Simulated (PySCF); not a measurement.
Geometry relaxation of BSi$_{2}$H$_{6}$ClO$_{4}$

The run: geometry relaxation of BSi$_{2}$H$_{6}$ClO$_{4}$, SMILES OB(O)O[Si](O)([SiH3])Cl. Method and program: PBE0-D3(BJ)/def2-SVP geometry optimisation, gas phase (PySCF 2.14.0).

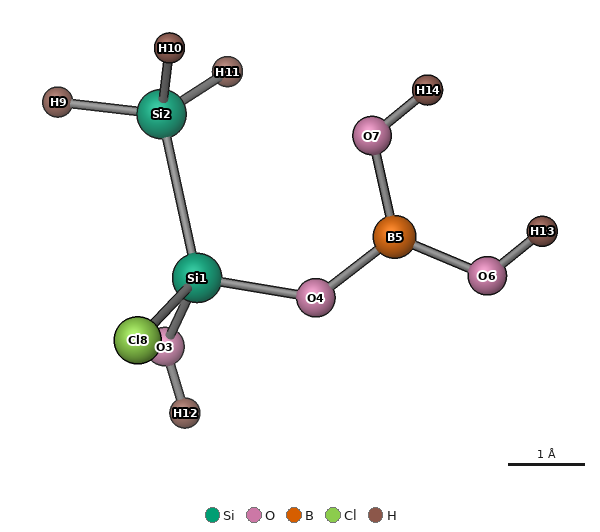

*The structure as given in the input (ball-and-stick view, seen at a tilt; atoms are numbered from 1 in the order of the input).*

Bond lengths as drawn: B–O 1.35 to 1.39 Å, Cl–Si 2.06 Å, H–O 0.93 to 0.98 Å, H–Si 1.47 to 1.48 Å, O–Si 1.60 to 1.62 Å and Si–Si 2.27 Å.

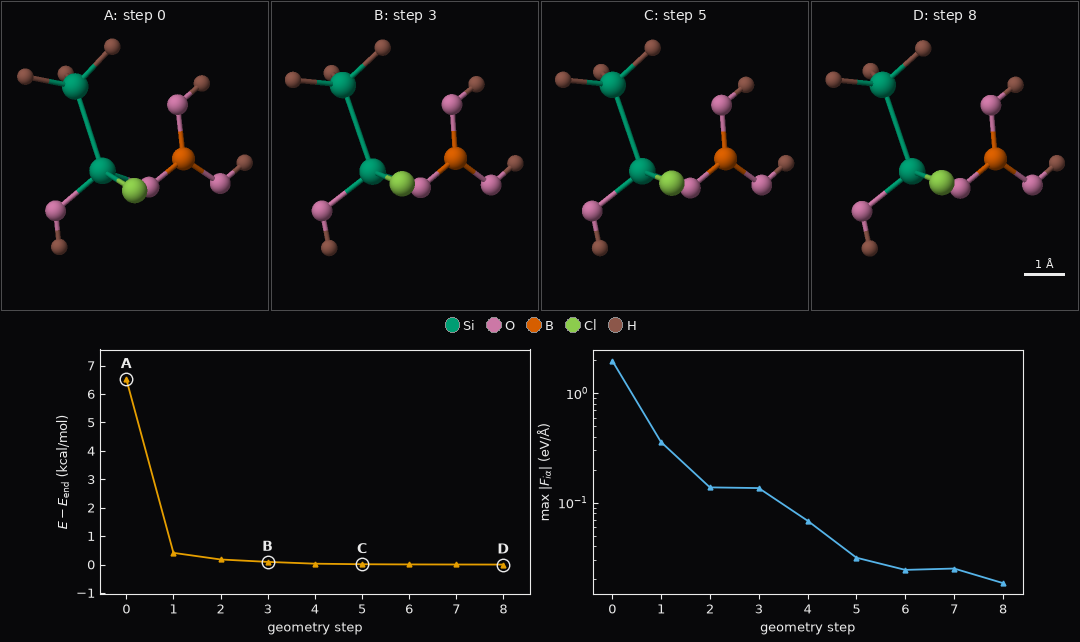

*Frames of the relaxation (ball-and-stick view, seen at a tilt) above the curves, on which the letters mark them (steps are counted from 0).*

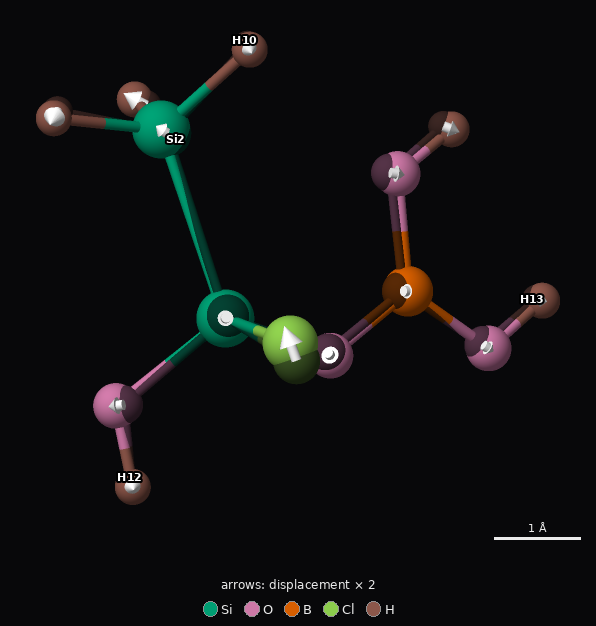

*Start (faint) and end (solid) with the displacements as white arrows, magnified 2 times (ball-and-stick view, seen at a tilt). The two geometries are laid on each other by the best rigid fit.*

The energy falls by 6.52 kcal/mol in 8 geometry steps. Largest force component: 2 eV/Å at the start, 0.018 eV/Å at the end. Cl8 moves most after the best rigid fit: 0.22 Å. By element the largest moves are Cl 0.22 Å, H 0.16 Å, O 0.11 Å, Si 0.09 Å, B 0.07 Å. Among the contacts that change: Si1–Si2 2.273 → 2.328 Å, Si1–O3 1.596 → 1.648 Å, Si1–O4 1.616 → 1.661 Å, O3–H12 0.934 → 0.964 Å. Among the angles that change: Si2–Si1–Cl8 117.6° → 108.5°, Si1–O3–H12 125.4° → 116.7°, Si1–Si2–H10 114.1° → 109.8°. (Atoms are counted from 1 in the order of the input.)

These pictures come from the run below.

## Input
```
{"job": {"xc": "PBE0", "basis": "def2-SVP", "d3": "d3bj", "grid": 2, "kind": "geom", "shake": 0.01}, "charge": 0, "multiplicity": 1}
Si     0.798136     0.452630    -0.981066
Si     1.718089     0.273594     1.089577
O      1.620229    -0.421863    -2.032340
O     -0.713187    -0.115262    -1.040116
B     -1.651936    -0.361236    -0.091126
O     -2.877463    -0.798264    -0.445851
O     -1.249510    -0.142455     1.217194
Cl     0.574833     2.343607    -1.765869
H      3.174828     0.496494     1.047867
H      1.199869     1.251353     2.065079
H      1.513898    -1.060633     1.673865
H      1.326555    -0.656312    -2.887488
H     -3.534965    -0.958465     0.243725
H     -1.905850    -0.317796     1.920958
```

The first line tells a small driver script what to run in PySCF; the rest is the geometry in Å.

Launch command:
```bash
OMP_NUM_THREADS=1 python <driver script> task.json out
```

## Log
```
step   0  E = -1367.52434600  max force = 0.038694
step   1  E = -1367.53408328  max force = 0.006965
step   2  E = -1367.53445435  max force = 0.002683
step   3  E = -1367.53458963  max force = 0.002644
step   4  E = -1367.53469062  max force = 0.001331
step   5  E = -1367.53472169  max force = 0.000611
step   6  E = -1367.53473169  max force = 0.000473
step   7  E = -1367.53473604  max force = 0.000486
step   8  E = -1367.53473937  max force = 0.000358
optimisation converged
```

## Trajectory as extended XYZ (Å, eV, eV/Å), 8 of the 9 frames kept, from step=0 to step=8
```
14
Properties=species:S:1:pos:R:3:forces:R:3 step=0 energy=-37212.23287
Si    0.7981    0.4526   -0.9811   -0.1915   0.9971  -0.1445
Si    1.7181    0.2736    1.0896    0.3647   0.2242   0.7456
O     1.6202   -0.4219   -2.0323    1.9897  -0.7038   0.4926
O    -0.7132   -0.1153   -1.0401   -1.9012  -0.7451   0.1025
B    -1.6519   -0.3612   -0.0911    0.3273   0.1823   0.8984
O    -2.8775   -0.7983   -0.4459   -0.6081  -0.2057  -0.2205
O    -1.2495   -0.1425    1.2172   -0.7316  -0.1826   0.4024
Cl    0.5748    2.3436   -1.7659    0.2036   0.5172   0.1372
H     3.1748    0.4965    1.0479    0.4506   0.0664  -0.1831
H     1.1999    1.2513    2.0651   -0.2313   0.3141   0.0737
H     1.5139   -1.0606    1.6739   -0.1182  -0.4809  -0.0258
H     1.3266   -0.6563   -2.8875   -0.6064  -0.2587  -1.3625
H    -3.5350   -0.9585    0.2437    0.4383   0.1233  -0.2025
H    -1.9059   -0.3178    1.9210    0.6140   0.1521  -0.7135
14
Properties=species:S:1:pos:R:3:forces:R:3 step=1 energy=-37212.49784
Si    0.7838    0.4305   -0.9744   -0.3582   0.1380  -0.0421
Si    1.8116    0.3047    1.0979    0.0856   0.0579   0.2125
O     1.6777   -0.4638   -2.0129    0.3275  -0.2054  -0.1187
O    -0.7717   -0.1467   -1.0075    0.0687  -0.0131  -0.0117
B    -1.7148   -0.3801   -0.0561   -0.1545  -0.0251  -0.1469
O    -2.9282   -0.8250   -0.4900    0.1200   0.0328  -0.0328
O    -1.3735   -0.1553    1.2499    0.1830   0.0668  -0.0488
Cl    0.6407    2.3870   -1.6553    0.0588  -0.0233   0.0585
H     3.2794    0.5434    0.9568    0.0227   0.0031  -0.0738
H     1.2734    1.3268    2.0395   -0.0625   0.0188  -0.0102
H     1.6073   -1.0603    1.6616   -0.0076  -0.0541   0.0123
H     1.3418   -0.6716   -2.8892   -0.0934   0.0572  -0.0399
H    -3.5869   -0.9751    0.1884   -0.0470  -0.0111   0.0938
H    -2.0473   -0.3291    1.9050   -0.1433  -0.0425   0.1479
14
Properties=species:S:1:pos:R:3:forces:R:3 step=2 energy=-37212.50793
Si    0.7818    0.4181   -0.9842   -0.1283   0.0634   0.0608
Si    1.7904    0.2935    1.1078    0.0156   0.0256   0.0860
O     1.6973   -0.4652   -2.0229    0.1380  -0.1177  -0.0548
O    -0.7732   -0.1580   -1.0303   -0.0816  -0.0640  -0.1281
B    -1.7156   -0.3791   -0.0742   -0.0233  -0.0072   0.0757
O    -2.9362   -0.8389   -0.4653    0.0728   0.0248  -0.0938
O    -1.3540   -0.1291    1.2241    0.0013   0.0263   0.1050
Cl    0.6584    2.3828   -1.6402    0.0284  -0.0018   0.0237
H     3.2569    0.5473    0.9619   -0.0037  -0.0002  -0.0276
H     1.2241    1.3134    2.0377   -0.0145  -0.0060  -0.0204
H     1.5933   -1.0775    1.6678    0.0130   0.0043   0.0043
H     1.3598   -0.6479   -2.9053   -0.0550   0.0434  -0.0261
H    -3.5720   -0.9765    0.2397    0.0208   0.0077   0.0056
H    -2.0177   -0.2973    1.8969    0.0165   0.0014  -0.0101
14
Properties=species:S:1:pos:R:3:forces:R:3 step=3 energy=-37212.51161
Si    0.7782    0.3970   -0.9848    0.1103  -0.0389   0.1239
Si    1.7851    0.2839    1.1194   -0.0362  -0.0068  -0.0739
O     1.7040   -0.4769   -2.0343   -0.0697  -0.0055   0.0164
O    -0.7771   -0.1765   -1.0377    0.0741   0.0038  -0.0511
B    -1.7126   -0.3776   -0.0702    0.0557   0.0226   0.0622
O    -2.9213   -0.8472   -0.4766   -0.1225  -0.0219   0.1204
O    -1.3572   -0.1007    1.2289   -0.1360  -0.0492  -0.0309
Cl    0.6763    2.3700   -1.6139   -0.0027   0.0295  -0.0109
H     3.2465    0.5581    0.9487   -0.0217  -0.0010   0.0231
H     1.1963    1.3059    2.0335    0.0222  -0.0173  -0.0131
H     1.6095   -1.0885    1.6883    0.0189   0.0443   0.0034
H     1.3510   -0.6211   -2.9192   -0.0012   0.0187  -0.0022
H    -3.5628   -0.9774    0.2262    0.0094   0.0000  -0.0500
H    -2.0222   -0.2635    1.9053    0.0994   0.0217  -0.1173
14
Properties=species:S:1:pos:R:3:forces:R:3 step=5 energy=-37212.51521
Si    0.7843    0.3842   -0.9741    0.0314  -0.0254   0.0027
Si    1.7878    0.2844    1.1259   -0.0060  -0.0004  -0.0187
O     1.6995   -0.4916   -2.0304   -0.0231   0.0022   0.0093
O    -0.7729   -0.1849   -1.0468   -0.0307  -0.0111  -0.0160
B    -1.7165   -0.3804   -0.0844    0.0140  -0.0042   0.0078
O    -2.9358   -0.8345   -0.4816    0.0076   0.0072  -0.0130
O    -1.3575   -0.1133    1.2125    0.0109   0.0058  -0.0005
Cl    0.6928    2.3610   -1.5990   -0.0006   0.0117   0.0041
H     3.2465    0.5663    0.9566    0.0028   0.0039   0.0028
H     1.1976    1.3136    2.0282   -0.0032   0.0056   0.0019
H     1.6252   -1.0775    1.7165    0.0011  -0.0022   0.0070
H     1.3410   -0.6108   -2.9170    0.0092   0.0045   0.0003
H    -3.5769   -0.9574    0.2214   -0.0017   0.0022  -0.0013
H    -2.0216   -0.2736    1.8859   -0.0119   0.0001   0.0135
14
Properties=species:S:1:pos:R:3:forces:R:3 step=6 energy=-37212.51548
Si    0.7870    0.3737   -0.9709    0.0081  -0.0149  -0.0243
Si    1.7866    0.2826    1.1295    0.0037   0.0011   0.0067
O     1.7013   -0.5000   -2.0295   -0.0176   0.0088   0.0076
O    -0.7712   -0.1935   -1.0510   -0.0127  -0.0130   0.0082
B    -1.7161   -0.3832   -0.0884   -0.0135   0.0196  -0.0143
O    -2.9398   -0.8235   -0.4877    0.0159  -0.0006  -0.0127
O    -1.3563   -0.1187    1.2087    0.0162  -0.0026   0.0090
Cl    0.6986    2.3537   -1.5890    0.0002   0.0020   0.0030
H     3.2438    0.5730    0.9610    0.0023   0.0019  -0.0001
H     1.1896    1.3151    2.0237   -0.0032   0.0031   0.0002
H     1.6323   -1.0754    1.7311   -0.0018  -0.0040   0.0026
H     1.3446   -0.6058   -2.9185    0.0134  -0.0023  -0.0009
H    -3.5844   -0.9395    0.2131   -0.0009   0.0010   0.0046
H    -2.0225   -0.2729    1.8816   -0.0102   0.0000   0.0105
14
Properties=species:S:1:pos:R:3:forces:R:3 step=7 energy=-37212.51560
Si    0.7889    0.3667   -0.9700   -0.0054  -0.0033  -0.0250
Si    1.7840    0.2817    1.1323    0.0058  -0.0003   0.0152
O     1.7039   -0.5069   -2.0275   -0.0120   0.0060   0.0045
O    -0.7706   -0.1973   -1.0536    0.0048   0.0021   0.0154
B    -1.7168   -0.3809   -0.0912   -0.0093  -0.0086  -0.0135
O    -2.9430   -0.8124   -0.4927    0.0060   0.0053  -0.0051
O    -1.3547   -0.1250    1.2071    0.0067   0.0025   0.0052
Cl    0.7042    2.3484   -1.5853    0.0012  -0.0028   0.0001
H     3.2408    0.5761    0.9660    0.0004   0.0000  -0.0012
H     1.1825    1.3174    2.0201   -0.0022   0.0007  -0.0009
H     1.6323   -1.0735    1.7410   -0.0016  -0.0018  -0.0006
H     1.3528   -0.6060   -2.9196    0.0116  -0.0031  -0.0010
H    -3.5889   -0.9263    0.2073   -0.0009   0.0012   0.0040
H    -2.0219   -0.2765    1.8798   -0.0051   0.0022   0.0030
14
Properties=species:S:1:pos:R:3:forces:R:3 step=8 energy=-37212.51569
Si    0.7910    0.3604   -0.9697   -0.0128   0.0069  -0.0117
Si    1.7816    0.2802    1.1355    0.0037  -0.0004   0.0115
O     1.7085   -0.5127   -2.0246   -0.0039  -0.0020   0.0010
O    -0.7693   -0.2019   -1.0550    0.0184   0.0023   0.0147
B    -1.7174   -0.3804   -0.0936   -0.0062  -0.0026  -0.0067
O    -2.9462   -0.8013   -0.4976   -0.0037   0.0018   0.0022
O    -1.3549   -0.1294    1.2058   -0.0022  -0.0010   0.0003
Cl    0.7078    2.3427   -1.5840    0.0017  -0.0052  -0.0028
H     3.2381    0.5782    0.9718   -0.0014  -0.0015  -0.0009
H     1.1752    1.3176    2.0182   -0.0005  -0.0014  -0.0012
H     1.6316   -1.0735    1.7482   -0.0009   0.0007  -0.0021
H     1.3661   -0.6082   -2.9203    0.0059  -0.0003   0.0000
H    -3.5939   -0.9112    0.2015    0.0002   0.0001   0.0006
H    -2.0247   -0.2750    1.8774    0.0017   0.0028  -0.0049
```

## Key numbers

```tsv
quantity	value
outcome	converged
total energy	−1367.534739 hartree
dipole moment	3.98 D
point group	C1
hardware	1 CPU thread, shared host
wall time	2.3 min
peak memory	0.79 GiB
```

Hardware: one thread of Arm Neoverse V1. The machine was shared with other jobs.
